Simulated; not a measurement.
**C3H8BN (SMILES BNCC=C): density, localisation and related maps**

```yaml
atoms:
  - { symbol: B, position_ang: [-0.5999, 1.5270, 1.7495] }
  - { symbol: N, position_ang: [-0.7151, 0.4640, 0.8709] }
  - { symbol: C, position_ang: [-0.1654, 0.3747, -0.4676] }
  - { symbol: C, position_ang: [0.8142, -0.7473, -0.5990] }
  - { symbol: C, position_ang: [0.6923, -1.7463, -1.4606] }
  - { symbol: H, position_ang: [-1.1019, 1.4380, 2.8323] }
  - { symbol: H, position_ang: [-0.0021, 2.5046, 1.3986] }
  - { symbol: H, position_ang: [-1.2015, -0.3726, 1.1580] }
  - { symbol: H, position_ang: [0.3251, 1.3296, -0.6770] }
  - { symbol: H, position_ang: [-0.9658, 0.2487, -1.2056] }
  - { symbol: H, position_ang: [1.6624, -0.7142, 0.0816] }
  - { symbol: H, position_ang: [-0.1510, -1.8024, -2.1428] }
  - { symbol: H, position_ang: [1.4290, -2.5386, -1.5235] }
```

Geometry: PBE0-D4/def2-TZVP.

Computed with RKS PBE0-D4/def2-TZVPP.

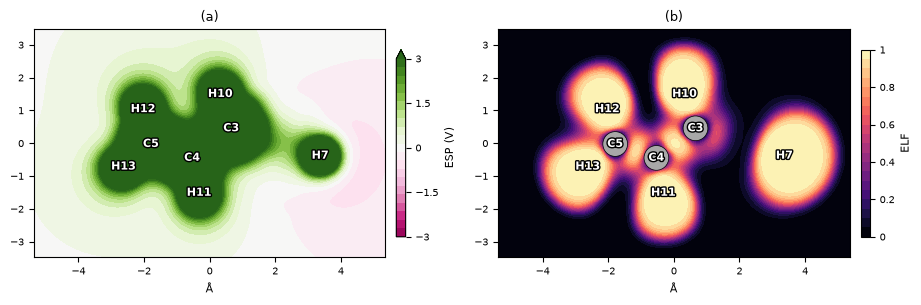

Figure 1. (a) molecular electrostatic potential; (b) electron localisation function on the plane of atoms C5, C4 and H11. Grey discs cover the atomic cores in the ELF map.

What does the map show?

- The section cuts through C and H sites.
- C–C (1.32 Å): the ELF peaks at about 0.95 between the atoms (a short, multiple covalent bond).
- C–C (1.50 Å): the ELF peaks at about 0.95 between the atoms: a shared electron pair.
- C–H (1.08 Å): the ELF climbs to about 1 towards the hydrogen, as it does in any bond to H; a covalent bond by its length.
- In this plane, outside the dense part of the molecule, the potential is most negative (−0.5 V) near H7.

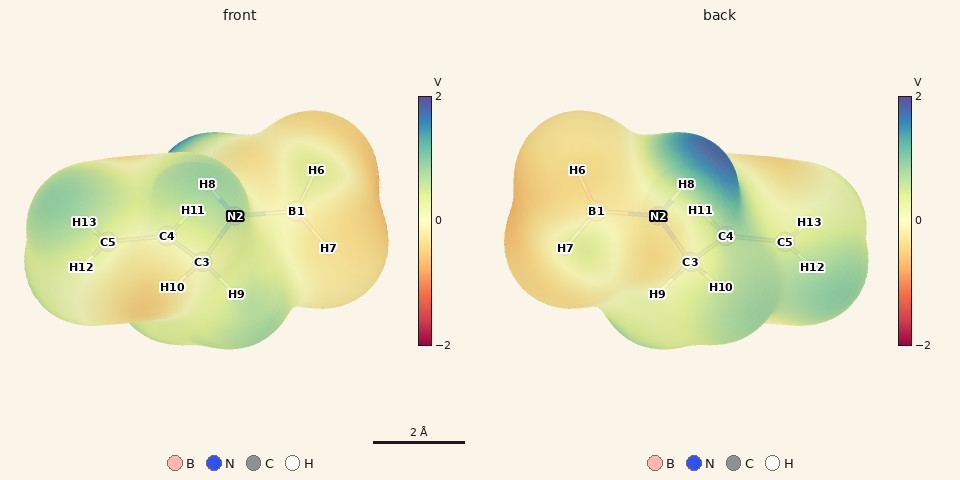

Figure 2. The electrostatic potential painted on the density surface at 0.002 e/bohr³, seen from the front and from behind; the colour scale runs from red (negative) to blue (positive).

Where is the surface potential most negative and most positive?

The most negative region (about −0.6 V) lies over H6, the most positive (about +1.8 V) over H8.

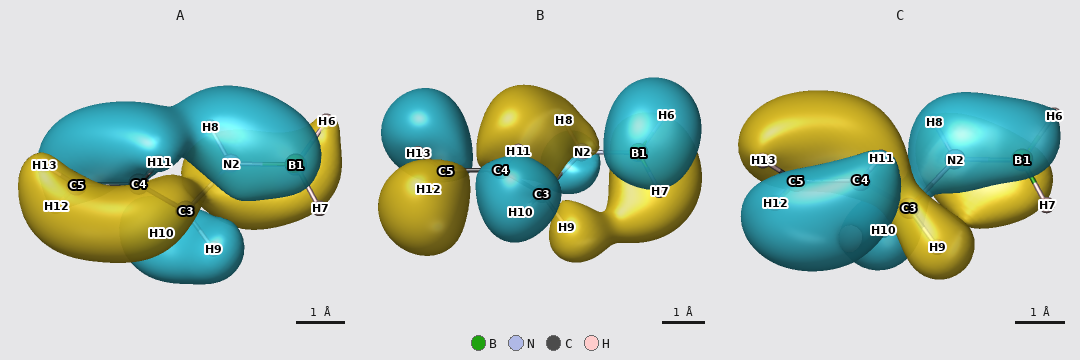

Figure 3. Three frontier orbitals at ±0.06 Å⁻³ᐟ² (yellow and cyan are the two phases), in no order.

Order the three orbitals by energy and name them.

A is the HOMO−1 (−8.23 eV). Its weight (Hirshfeld) is mainly on N2 (about 30 %), C4 (about 20 %), C5 (about 15 %), B1 (about 10 %) and C3 (about 10 %). C is the HOMO (−7.72 eV). By Hirshfeld shares it lies mainly on C5 (about 30 %), C4 (about 25 %), N2 (about 20 %), B1 (about 10 %) and C3 (about 5 %). B is the LUMO (−0.21 eV). By Hirshfeld shares it lies mainly on C5 (about 25 %), B1 (about 20 %), C4 (about 20 %) and N2 (about 5 %).

What is the HOMO–LUMO gap?

7.51 eV between the orbital energies.

Timing: a run of the PBE0-D4/def2-TZVPP single point behind this (13 atoms in its input) took 2.7 s of wall time on 4 threads of Arm Neoverse V1. The command was `dft run in.yaml --threads 4 --pin off --events-out ev --progress --plain --max-ram 10444MiB`. The host was shared, so the time is rough. The program was a development build.
